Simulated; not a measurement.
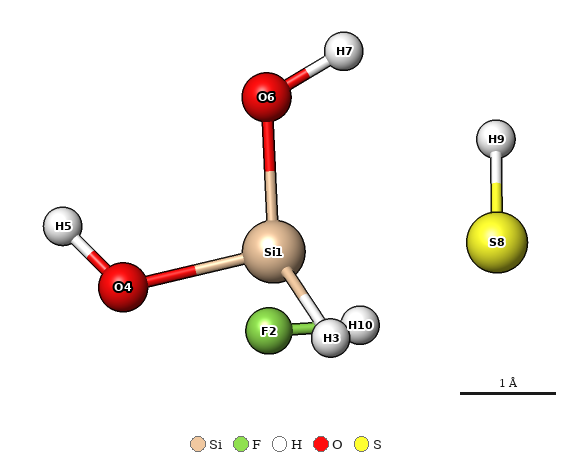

Fig. 1: The starting structure (ball-and-stick view, seen at a tilt; atoms are numbered from 1 in the order of the input).

**Molecular dynamics of SiH₅SO₂F (part 1 of 5)**

The run: molecular dynamics of SiH₅SO₂F. Method and program: RHF/6-31G*.

It belongs to a series of runs on one base structure; here: dynamics from the highest image of the converged band. Figures and captions count atoms from 1; the log counts them from 0 in places.

Output:
```
Engine: dft, aarch64-unknown-linux-gnu
Functional definition: HF
  exchange = exact_x
  correlation = 0
929 factors; integrals over basis functions are off by at most 3.7e-4 eV
mean field evaluation 1: about -25534.8633 eV, gradient 4.7e1 eV
mean field evaluation 2: about -25534.9458 eV, gradient 4.7e1 eV
mean field evaluation 4: about -25539.1336 eV, gradient 3.1e0 eV
mean field evaluation 8: about -25539.1704 eV, gradient 1.9e-1 eV
mean field -25539.17059208 eV, -938.5472081875 hartree, gradient 2.3e-5 eV, S^2 0.000000; 0 other end points of the search recorded, 0 dependent functions left out
the calculation of the forces begins
reference -25539.17059208 eV, -938.5472081875 hartree; 30, 30 occupied and 63, 63 virtual orbitals, 929 factors
md step     0: t =     0.00 fs  T =   300.0 K  F+E_penalty+E_count = -25539.17059208 eV  E_kin = 0.310224 eV  conserved = -25538.86036809 eV  (35 SCF iters)
these checks for a lower state are left out or cut short: starts, cluster_reference, orbital_swaps, neighbouring_geometries, increment
929 factors; integrals over basis functions are off by at most 3.7e-4 eV
mean field evaluation 16: about -25539.1660 eV, gradient 2.8e-4 eV
mean field -25539.16603173 eV, -938.5470405977 hartree, gradient 1.4e-5 eV, S^2 0.000000; 0 other end points of the search recorded, 0 dependent functions left out
the calculation of the forces begins
reference -25539.16603173 eV, -938.5470405977 hartree; 30, 30 occupied and 63, 63 virtual orbitals, 929 factors
md step     1: t =     0.50 fs  T =   295.6 K  F+E_penalty+E_count = -25539.16603173 eV  E_kin = 0.305720 eV  conserved = -25538.86031159 eV  (34 SCF iters)
[... from here on the SCF iterations and repeated set-up lines of each step are left out, up to the last step ...]
md step     2: t =     1.00 fs  T =   283.6 K  F+E_penalty+E_count = -25539.15341053 eV  E_kin = 0.293277 eV  conserved = -25538.86013329 eV  (34 SCF iters)
md step     3: t =     1.50 fs  T =   266.6 K  F+E_penalty+E_count = -25539.13553934 eV  E_kin = 0.275645 eV  conserved = -25538.85989386 eV  (34 SCF iters)
md step     4: t =     2.00 fs  T =   248.0 K  F+E_penalty+E_count = -25539.11615729 eV  E_kin = 0.256474 eV  conserved = -25538.85968326 eV  (27 SCF iters)
md step     5: t =     2.50 fs  T =   231.1 K  F+E_penalty+E_count = -25539.09855019 eV  E_kin = 0.238974 eV  conserved = -25538.85957630 eV  (26 SCF iters)
md step     6: t =     3.00 fs  T =   217.4 K  F+E_penalty+E_count = -25539.08441265 eV  E_kin = 0.224820 eV  conserved = -25538.85959251 eV  (26 SCF iters)
md step     7: t =     3.50 fs  T =   206.8 K  F+E_penalty+E_count = -25539.07354478 eV  E_kin = 0.213855 eV  conserved = -25538.85969024 eV  (26 SCF iters)
md step     8: t =     4.00 fs  T =   197.9 K  F+E_penalty+E_count = -25539.06446431 eV  E_kin = 0.204664 eV  conserved = -25538.85979997 eV  (26 SCF iters)
md step     9: t =     4.50 fs  T =   189.1 K  F+E_penalty+E_count = -25539.05544890 eV  E_kin = 0.195581 eV  conserved = -25538.85986808 eV  (27 SCF iters)
md step    10: t =     5.00 fs  T =   179.4 K  F+E_penalty+E_count = -25539.04536044 eV  E_kin = 0.185480 eV  conserved = -25538.85988036 eV  (27 SCF iters)
md step    11: t =     5.50 fs  T =   168.3 K  F+E_penalty+E_count = -25539.03389501 eV  E_kin = 0.174040 eV  conserved = -25538.85985478 eV  (27 SCF iters)
md step    12: t =     6.00 fs  T =   156.2 K  F+E_penalty+E_count = -25539.02134091 eV  E_kin = 0.161521 eV  conserved = -25538.85981980 eV  (27 SCF iters)
md step    13: t =     6.50 fs  T =   143.5 K  F+E_penalty+E_count = -25539.00816842 eV  E_kin = 0.148375 eV  conserved = -25538.85979330 eV  (26 SCF iters)
md step    14: t =     7.00 fs  T =   130.5 K  F+E_penalty+E_count = -25538.99476602 eV  E_kin = 0.134992 eV  conserved = -25538.85977372 eV  (26 SCF iters)
md step    15: t =     7.50 fs  T =   117.7 K  F+E_penalty+E_count = -25538.98146352 eV  E_kin = 0.121720 eV  conserved = -25538.85974338 eV  (26 SCF iters)
md step    16: t =     8.00 fs  T =   105.5 K  F+E_penalty+E_count = -25538.96878601 eV  E_kin = 0.109102 eV  conserved = -25538.85968352 eV  (27 SCF iters)
md step    17: t =     8.50 fs  T =    94.9 K  F+E_penalty+E_count = -25538.95772315 eV  E_kin = 0.098132 eV  conserved = -25538.85959090 eV  (26 SCF iters)
md step    18: t =     9.00 fs  T =    87.3 K  F+E_penalty+E_count = -25538.94975628 eV  E_kin = 0.090267 eV  conserved = -25538.85948888 eV  (26 SCF iters)
md step    19: t =     9.50 fs  T =    84.2 K  F+E_penalty+E_count = -25538.94648411 eV  E_kin = 0.087062 eV  conserved = -25538.85942192 eV  (27 SCF iters)
md step    20: t =    10.00 fs  T =    86.6 K  F+E_penalty+E_count = -25538.94893559 eV  E_kin = 0.089501 eV  conserved = -25538.85943447 eV  (26 SCF iters)
md step    21: t =    10.50 fs  T =    94.2 K  F+E_penalty+E_count = -25538.95690897 eV  E_kin = 0.097368 eV  conserved = -25538.85954141 eV  (26 SCF iters)
md step    22: t =    11.00 fs  T =   105.5 K  F+E_penalty+E_count = -25538.96875996 eV  E_kin = 0.109045 eV  conserved = -25538.85971491 eV  (26 SCF iters)
md step    23: t =    11.50 fs  T =   117.9 K  F+E_penalty+E_count = -25538.98184381 eV  E_kin = 0.121950 eV  conserved = -25538.85989357 eV  (27 SCF iters)
md step    24: t =    12.00 fs  T =   129.1 K  F+E_penalty+E_count = -25538.99346287 eV  E_kin = 0.133453 eV  conserved = -25538.86000958 eV  (34 SCF iters)
md step    25: t =    12.50 fs  T =   137.2 K  F+E_penalty+E_count = -25539.00189906 eV  E_kin = 0.141879 eV  conserved = -25538.86001988 eV  (36 SCF iters)
md step    26: t =    13.00 fs  T =   142.3 K  F+E_penalty+E_count = -25539.00705565 eV  E_kin = 0.147128 eV  conserved = -25538.85992800 eV  (34 SCF iters)
md step    27: t =    13.50 fs  T =   145.6 K  F+E_penalty+E_count = -25539.01037658 eV  E_kin = 0.150589 eV  conserved = -25538.85978782 eV  (26 SCF iters)
md step    28: t =    14.00 fs  T =   149.2 K  F+E_penalty+E_count = -25539.01400518 eV  E_kin = 0.154324 eV  conserved = -25538.85968108 eV  (26 SCF iters)
md step    29: t =    14.50 fs  T =   154.6 K  F+E_penalty+E_count = -25539.01954443 eV  E_kin = 0.159871 eV  conserved = -25538.85967303 eV  (26 SCF iters)
md step    30: t =    15.00 fs  T =   161.8 K  F+E_penalty+E_count = -25539.02709429 eV  E_kin = 0.167325 eV  conserved = -25538.85976951 eV  (26 SCF iters)
md step    31: t =    15.50 fs  T =   169.5 K  F+E_penalty+E_count = -25539.03517281 eV  E_kin = 0.175259 eV  conserved = -25538.85991358 eV  (26 SCF iters)
md step    32: t =    16.00 fs  T =   175.6 K  F+E_penalty+E_count = -25539.04157533 eV  E_kin = 0.181552 eV  conserved = -25538.86002298 eV  (34 SCF iters)
md step    33: t =    16.50 fs  T =   178.5 K  F+E_penalty+E_count = -25539.04461082 eV  E_kin = 0.184569 eV  conserved = -25538.86004220 eV  (34 SCF iters)
md step    34: t =    17.00 fs  T =   177.9 K  F+E_penalty+E_count = -25539.04394800 eV  E_kin = 0.183977 eV  conserved = -25538.85997087 eV  (33 SCF iters)
md step    35: t =    17.50 fs  T =   174.8 K  F+E_penalty+E_count = -25539.04063550 eV  E_kin = 0.180780 eV  conserved = -25538.85985579 eV  (26 SCF iters)
md step    36: t =    18.00 fs  T =   170.8 K  F+E_penalty+E_count = -25539.03640846 eV  E_kin = 0.176651 eV  conserved = -25538.85975704 eV  (26 SCF iters)
md step    37: t =    18.50 fs  T =   167.4 K  F+E_penalty+E_count = -25539.03278346 eV  E_kin = 0.173071 eV  conserved = -25538.85971198 eV  (27 SCF iters)
md step    38: t =    19.00 fs  T =   165.1 K  F+E_penalty+E_count = -25539.03047324 eV  E_kin = 0.170751 eV  conserved = -25538.85972181 eV  (26 SCF iters)
md step    39: t =    19.50 fs  T =   164.0 K  F+E_penalty+E_count = -25539.02934506 eV  E_kin = 0.169582 eV  conserved = -25538.85976299 eV  (26 SCF iters)
md step    40: t =    20.00 fs  T =   163.4 K  F+E_penalty+E_count = -25539.02876763 eV  E_kin = 0.168958 eV  conserved = -25538.85980921 eV  (26 SCF iters)
md step    41: t =    20.50 fs  T =   162.6 K  F+E_penalty+E_count = -25539.02801100 eV  E_kin = 0.168163 eV  conserved = -25538.85984830 eV  (27 SCF iters)
md step    42: t =    21.00 fs  T =   161.1 K  F+E_penalty+E_count = -25539.02644893 eV  E_kin = 0.166567 eV  conserved = -25538.85988182 eV  (26 SCF iters)
md step    43: t =    21.50 fs  T =   158.2 K  F+E_penalty+E_count = -25539.02355082 eV  E_kin = 0.163635 eV  conserved = -25538.85991538 eV  (25 SCF iters)
md step    44: t =    22.00 fs  T =   153.6 K  F+E_penalty+E_count = -25539.01882051 eV  E_kin = 0.158876 eV  conserved = -25538.85994448 eV  (26 SCF iters)
md step    45: t =    22.50 fs  T =   146.9 K  F+E_penalty+E_count = -25539.01188316 eV  E_kin = 0.151936 eV  conserved = -25538.85994764 eV  (26 SCF iters)
md step    46: t =    23.00 fs  T =   138.2 K  F+E_penalty+E_count = -25539.00281093 eV  E_kin = 0.142916 eV  conserved = -25538.85989490 eV  (26 SCF iters)
md step    47: t =    23.50 fs  T =   128.4 K  F+E_penalty+E_count = -25538.99255927 eV  E_kin = 0.132789 eV  conserved = -25538.85977066 eV  (26 SCF iters)
md step    48: t =    24.00 fs  T =   119.5 K  F+E_penalty+E_count = -25538.98316421 eV  E_kin = 0.123564 eV  conserved = -25538.85960034 eV  (26 SCF iters)
md step    49: t =    24.50 fs  T =   114.0 K  F+E_penalty+E_count = -25538.97731508 eV  E_kin = 0.117859 eV  conserved = -25538.85945586 eV  (25 SCF iters)
md step    50: t =    25.00 fs  T =   113.9 K  F+E_penalty+E_count = -25538.97724998 eV  E_kin = 0.117829 eV  conserved = -25538.85942057 eV  (26 SCF iters)
md step    51: t =    25.50 fs  T =   119.9 K  F+E_penalty+E_count = -25538.98350435 eV  E_kin = 0.123972 eV  conserved = -25538.85953204 eV  (26 SCF iters)
md step    52: t =    26.00 fs  T =   130.2 K  F+E_penalty+E_count = -25538.99434882 eV  E_kin = 0.134598 eV  conserved = -25538.85975076 eV  (36 SCF iters)
md step    53: t =    26.50 fs  T =   141.6 K  F+E_penalty+E_count = -25539.00637501 eV  E_kin = 0.146392 eV  conserved = -25538.85998255 eV  (27 SCF iters)
md step    54: t =    27.00 fs  T =   150.6 K  F+E_penalty+E_count = -25539.01591030 eV  E_kin = 0.155776 eV  conserved = -25538.86013466 eV  (33 SCF iters)
md step    55: t =    27.50 fs  T =   155.0 K  F+E_penalty+E_count = -25539.02045388 eV  E_kin = 0.160294 eV  conserved = -25538.86015946 eV  (34 SCF iters)
md step    56: t =    28.00 fs  T =   154.1 K  F+E_penalty+E_count = -25539.01946255 eV  E_kin = 0.159399 eV  conserved = -25538.86006372 eV  (34 SCF iters)
md step    57: t =    28.50 fs  T =   149.3 K  F+E_penalty+E_count = -25539.01429426 eV  E_kin = 0.154400 eV  conserved = -25538.85989396 eV  (27 SCF iters)
md step    58: t =    29.00 fs  T =   142.9 K  F+E_penalty+E_count = -25539.00751824 eV  E_kin = 0.147807 eV  conserved = -25538.85971075 eV  (27 SCF iters)
md step    59: t =    29.50 fs  T =   137.7 K  F+E_penalty+E_count = -25539.00197274 eV  E_kin = 0.142405 eV  conserved = -25538.85956726 eV  (26 SCF iters)
md step    60: t =    30.00 fs  T =   135.8 K  F+E_penalty+E_count = -25538.99991143 eV  E_kin = 0.140414 eV  conserved = -25538.85949710 eV  (25 SCF iters)
md step    61: t =    30.50 fs  T =   138.2 K  F+E_penalty+E_count = -25539.00245120 eV  E_kin = 0.142942 eV  conserved = -25538.85950944 eV  (26 SCF iters)
md step    62: t =    31.00 fs  T =   144.9 K  F+E_penalty+E_count = -25539.00940637 eV  E_kin = 0.149815 eV  conserved = -25538.85959168 eV  (27 SCF iters)
md step    63: t =    31.50 fs  T =   154.5 K  F+E_penalty+E_count = -25539.01948165 eV  E_kin = 0.159766 eV  conserved = -25538.85971599 eV  (26 SCF iters)
md step    64: t =    32.00 fs  T =   165.2 K  F+E_penalty+E_count = -25539.03071326 eV  E_kin = 0.170863 eV  conserved = -25538.85985035 eV  (25 SCF iters)
md step    65: t =    32.50 fs  T =   175.0 K  F+E_penalty+E_count = -25539.04098420 eV  E_kin = 0.181015 eV  conserved = -25538.85996919 eV  (27 SCF iters)
md step    66: t =    33.00 fs  T =   182.2 K  F+E_penalty+E_count = -25539.04844188 eV  E_kin = 0.188384 eV  conserved = -25538.86005824 eV  (34 SCF iters)
md step    67: t =    33.50 fs  T =   185.3 K  F+E_penalty+E_count = -25539.05174227 eV  E_kin = 0.191633 eV  conserved = -25538.86010913 eV  (34 SCF iters)
md step    68: t =    34.00 fs  T =   183.8 K  F+E_penalty+E_count = -25539.05020000 eV  E_kin = 0.190092 eV  conserved = -25538.86010765 eV  (34 SCF iters)
md step    69: t =    34.50 fs  T =   177.9 K  F+E_penalty+E_count = -25539.04399854 eV  E_kin = 0.183965 eV  conserved = -25538.86003400 eV  (34 SCF iters)
md step    70: t =    35.00 fs  T =   168.8 K  F+E_penalty+E_count = -25539.03445409 eV  E_kin = 0.174573 eV  conserved = -25538.85988133 eV  (26 SCF iters)
md step    71: t =    35.50 fs  T =   159.0 K  F+E_penalty+E_count = -25539.02405182 eV  E_kin = 0.164368 eV  conserved = -25538.85968423 eV  (26 SCF iters)
md step    72: t =    36.00 fs  T =   151.2 K  F+E_penalty+E_count = -25539.01589161 eV  E_kin = 0.156376 eV  conserved = -25538.85951609 eV  (26 SCF iters)
md step    73: t =    36.50 fs  T =   148.1 K  F+E_penalty+E_count = -25539.01257977 eV  E_kin = 0.153130 eV  conserved = -25538.85945006 eV  (27 SCF iters)
md step    74: t =    37.00 fs  T =   150.5 K  F+E_penalty+E_count = -25539.01514168 eV  E_kin = 0.155631 eV  conserved = -25538.85951091 eV  (27 SCF iters)
md step    75: t =    37.50 fs  T =   157.6 K  F+E_penalty+E_count = -25539.02264700 eV  E_kin = 0.162984 eV  conserved = -25538.85966286 eV  (26 SCF iters)
md step    76: t =    38.00 fs  T =   167.2 K  F+E_penalty+E_count = -25539.03273663 eV  E_kin = 0.172898 eV  conserved = -25538.85983832 eV  (26 SCF iters)
md step    77: t =    38.50 fs  T =   176.6 K  F+E_penalty+E_count = -25539.04264269 eV  E_kin = 0.182666 eV  conserved = -25538.85997703 eV  (34 SCF iters)
md step    78: t =    39.00 fs  T =   183.8 K  F+E_penalty+E_count = -25539.05013546 eV  E_kin = 0.190091 eV  conserved = -25538.86004409 eV  (36 SCF iters)
md step    79: t =    39.50 fs  T =   187.7 K  F+E_penalty+E_count = -25539.05410294 eV  E_kin = 0.194075 eV  conserved = -25538.86002797 eV  (34 SCF iters)
md step    80: t =    40.00 fs  T =   188.4 K  F+E_penalty+E_count = -25539.05475434 eV  E_kin = 0.194818 eV  conserved = -25538.85993587 eV  (34 SCF iters)
md step    81: t =    40.50 fs  T =   187.3 K  F+E_penalty+E_count = -25539.05350501 eV  E_kin = 0.193711 eV  conserved = -25538.85979400 eV  (26 SCF iters)
md step    82: t =    41.00 fs  T =   186.5 K  F+E_penalty+E_count = -25539.05254218 eV  E_kin = 0.192892 eV  conserved = -25538.85965040 eV  (26 SCF iters)
md step    83: t =    41.50 fs  T =   188.1 K  F+E_penalty+E_count = -25539.05406862 eV  E_kin = 0.194505 eV  conserved = -25538.85956370 eV  (26 SCF iters)
md step    84: t =    42.00 fs  T =   193.2 K  F+E_penalty+E_count = -25539.05938924 eV  E_kin = 0.199807 eV  conserved = -25538.85958244 eV  (34 SCF iters)
md step    85: t =    42.50 fs  T =   201.6 K  F+E_penalty+E_count = -25539.06818734 eV  E_kin = 0.208470 eV  conserved = -25538.85971688 eV  (34 SCF iters)
md step    86: t =    43.00 fs  T =   211.3 K  F+E_penalty+E_count = -25539.07840398 eV  E_kin = 0.218480 eV  conserved = -25538.85992355 eV  (34 SCF iters)
md step    87: t =    43.50 fs  T =   219.4 K  F+E_penalty+E_count = -25539.08695169 eV  E_kin = 0.226842 eV  conserved = -25538.86010956 eV  (34 SCF iters)
md step    88: t =    44.00 fs  T =   223.4 K  F+E_penalty+E_count = -25539.09116229 eV  E_kin = 0.230998 eV  conserved = -25538.86016475 eV  (34 SCF iters)
md step    89: t =    44.50 fs  T =   222.8 K  F+E_penalty+E_count = -25539.09044552 eV  E_kin = 0.230424 eV  conserved = -25538.86002129 eV  (34 SCF iters)
md step    90: t =    45.00 fs  T =   220.0 K  F+E_penalty+E_count = -25539.08721628 eV  E_kin = 0.227490 eV  conserved = -25538.85972649 eV  (34 SCF iters)
md step    91: t =    45.50 fs  T =   219.1 K  F+E_penalty+E_count = -25539.08605360 eV  E_kin = 0.226592 eV  conserved = -25538.85946123 eV  (34 SCF iters)
md step    92: t =    46.00 fs  T =   223.9 K  F+E_penalty+E_count = -25539.09094125 eV  E_kin = 0.231506 eV  conserved = -25538.85943487 eV  (35 SCF iters)
md step    93: t =    46.50 fs  T =   234.5 K  F+E_penalty+E_count = -25539.10220531 eV  E_kin = 0.242498 eV  conserved = -25538.85970752 eV  (34 SCF iters)
md step    94: t =    47.00 fs  T =   247.1 K  F+E_penalty+E_count = -25539.11567744 eV  E_kin = 0.255554 eV  conserved = -25538.86012312 eV  (34 SCF iters)
md step    95: t =    47.50 fs  T =   255.9 K  F+E_penalty+E_count = -25539.12502328 eV  E_kin = 0.264591 eV  conserved = -25538.86043215 eV  (34 SCF iters)
md step    96: t =    48.00 fs  T =   256.3 K  F+E_penalty+E_count = -25539.12548071 eV  E_kin = 0.265008 eV  conserved = -25538.86047238 eV  (34 SCF iters)
md step    97: t =    48.50 fs  T =   247.7 K  F+E_penalty+E_count = -25539.11637187 eV  E_kin = 0.256127 eV  conserved = -25538.86024491 eV  (34 SCF iters)
md step    98: t =    49.00 fs  T =   233.3 K  F+E_penalty+E_count = -25539.10117384 eV  E_kin = 0.241302 eV  conserved = -25538.85987230 eV  (34 SCF iters)
md step    99: t =    49.50 fs  T =   218.7 K  F+E_penalty+E_count = -25539.08567353 eV  E_kin = 0.226156 eV  conserved = -25538.85951707 eV  (26 SCF iters)
md step   100: t =    50.00 fs  T =   209.0 K  F+E_penalty+E_count = -25539.07543235 eV  E_kin = 0.216118 eV  conserved = -25538.85931416 eV  (26 SCF iters)
md step   101: t =    50.50 fs  T =   207.2 K  F+E_penalty+E_count = -25539.07364012 eV  E_kin = 0.214307 eV  conserved = -25538.85933278 eV  (36 SCF iters)
md step   102: t =    51.00 fs  T =   213.2 K  F+E_penalty+E_count = -25539.08000944 eV  E_kin = 0.220447 eV  conserved = -25538.85956272 eV  (26 SCF iters)
md step   103: t =    51.50 fs  T =   223.4 K  F+E_penalty+E_count = -25539.09095400 eV  E_kin = 0.231036 eV  conserved = -25538.85991810 eV  (34 SCF iters)
md step   104: t =    52.00 fs  T =   232.8 K  F+E_penalty+E_count = -25539.10099382 eV  E_kin = 0.240742 eV  conserved = -25538.86025185 eV  (34 SCF iters)
md step   105: t =    52.50 fs  T =   236.7 K  F+E_penalty+E_count = -25539.10510936 eV  E_kin = 0.244716 eV  conserved = -25538.86039312 eV  (34 SCF iters)
md step   106: t =    53.00 fs  T =   233.2 K  F+E_penalty+E_count = -25539.10137698 eV  E_kin = 0.241148 eV  conserved = -25538.86022914 eV  (34 SCF iters)
md step   107: t =    53.50 fs  T =   225.1 K  F+E_penalty+E_count = -25539.09255362 eV  E_kin = 0.232732 eV  conserved = -25538.85982195 eV  (34 SCF iters)
md step   108: t =    54.00 fs  T =   218.1 K  F+E_penalty+E_count = -25539.08495817 eV  E_kin = 0.225521 eV  conserved = -25538.85943755 eV  (27 SCF iters)
md step   109: t =    54.50 fs  T =   217.6 K  F+E_penalty+E_count = -25539.08440321 eV  E_kin = 0.225032 eV  conserved = -25538.85937167 eV  (26 SCF iters)
md step   110: t =    55.00 fs  T =   224.5 K  F+E_penalty+E_count = -25539.09185605 eV  E_kin = 0.232181 eV  conserved = -25538.85967494 eV  (26 SCF iters)
md step   111: t =    55.50 fs  T =   234.6 K  F+E_penalty+E_count = -25539.10271788 eV  E_kin = 0.242621 eV  conserved = -25538.86009718 eV  (26 SCF iters)
md step   112: t =    56.00 fs  T =   241.9 K  F+E_penalty+E_count = -25539.11050259 eV  E_kin = 0.250179 eV  conserved = -25538.86032345 eV  (34 SCF iters)
md step   113: t =    56.50 fs  T =   243.1 K  F+E_penalty+E_count = -25539.11156482 eV  E_kin = 0.251341 eV  conserved = -25538.86022375 eV  (34 SCF iters)
md step   114: t =    57.00 fs  T =   239.2 K  F+E_penalty+E_count = -25539.10720410 eV  E_kin = 0.247315 eV  conserved = -25538.85988946 eV  (34 SCF iters)
md step   115: t =    57.50 fs  T =   234.9 K  F+E_penalty+E_count = -25539.10241830 eV  E_kin = 0.242903 eV  conserved = -25538.85951568 eV  (25 SCF iters)
md step   116: t =    58.00 fs  T =   235.6 K  F+E_penalty+E_count = -25539.10294795 eV  E_kin = 0.243671 eV  conserved = -25538.85927654 eV  (27 SCF iters)
md step   117: t =    58.50 fs  T =   244.9 K  F+E_penalty+E_count = -25539.11252564 eV  E_kin = 0.253263 eV  conserved = -25538.85926256 eV  (27 SCF iters)
md step   118: t =    59.00 fs  T =   263.0 K  F+E_penalty+E_count = -25539.13138508 eV  E_kin = 0.271912 eV  conserved = -25538.85947346 eV  (27 SCF iters)
md step   119: t =    59.50 fs  T =   286.6 K  F+E_penalty+E_count = -25539.15622905 eV  E_kin = 0.296395 eV  conserved = -25538.85983445 eV  (26 SCF iters)
```

Run time: the run behind this (10 atoms in its input) needed 3.7 min (wall time) on 2 threads of Arm Neoverse V1, with a peak memory of 0.17 GiB. Command: `dft run input.yaml --threads 2 --pin off --max-ram 3072MiB --backend cpu --events-out ev --progress --plain --runs-dir out`. The host was shared, and the program was a development build.
